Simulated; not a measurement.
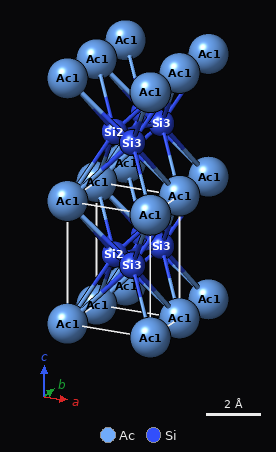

Crystalline AcSi$_{2}$ (built on the AlB2 type) (coarse preliminary run), before the relaxation. A ball-and-stick model of the cell of the calculation, repeated 1 × 2 × 2 with one cell outlined, seen slightly off an axis.

Case: volume 25.095 Å^3/atom.

Theory: DFT PBE, scalar-relativistic, plane waves, PAW.

The input:
```yaml
crystal:
  lattice:
    - [4.3301320834, 0.0, 0.0]
    - [-2.1650660417, 3.750004386, 0.0]
    - [0.0, 0.0, 4.6363048208]
  atoms:
    - { symbol: Ac, position: [0.0, 0.0, 0.0] }
    - { symbol: Si, position: [0.3333333333, 0.6666666667, 0.5] }
    - { symbol: Si, position: [0.6666666667, 0.3333333333, 0.5] }
basis:
  ecutwfc: 600
  ecutrho_ratio: 5
kpoints:
  mp_grid: { grid: [6, 6, 4] }
hamiltonian:
  xc: pbe
scf:
  occupations: { method: gaussian, width: 0.05 }
output:
  forces: true
  stress: true
  eigenvalues: true
relax:
  f_tol: 0.04
  max_steps: 40
  cell: { stress_tol: 0.4, fix: [volume] }
```

Command:
```bash
dft run input.yaml --threads 2 --pin off --max-ram 3072MiB --backend cpu --events-out ev --progress --plain --runs-dir out
```

Where does the relaxation end?

The atoms keep their places relative to the cell (all moves are under 0.005 Å). The drawn cell changes at constant volume: a = b 4.330 → 4.319 Å (−0.3 %), c 4.636 → 4.660 Å (+0.5 %). Some distances before and after: Si2–Si3 2.500 → 2.494 Å. The space group stays P6/mmm (No. 191). Over 1 accepted move (2 points after the start) the energy falls by 0.4 meV per atom. All forces vanish by symmetry, so only the cell relaxes. The pressure goes from −3.72 to −3.76 GPa. At 1 point the geometry stayed and the basis and grid were re-selected for the new cell (energy shift of less than 0.05 meV per atom at most each time). Cost: 4.9 s on 2 threads of Arm Neoverse V2 (shared host), peak memory 0.5 GiB.

Step by step:

| step | E − E(0), meV/atom | pressure, GPa | note |
| --- | --- | --- | --- |
| 0 | 0.00 | -3.72 |  |
| 1 | -0.38 | -3.76 |  |
| 2 | -0.38 | -3.76 | same geometry, new basis |

The structure at the end:

```
CELL_PARAMETERS angstrom
4.31896 0.00000 0.00000
-2.15948 3.74033 0.00000
0.00000 0.00000 4.66032
ATOMIC_POSITIONS crystal
Ac 0.00000 0.00000 0.00000
Si 0.33333 0.66667 0.50000
Si 0.66667 0.33333 0.50000
```
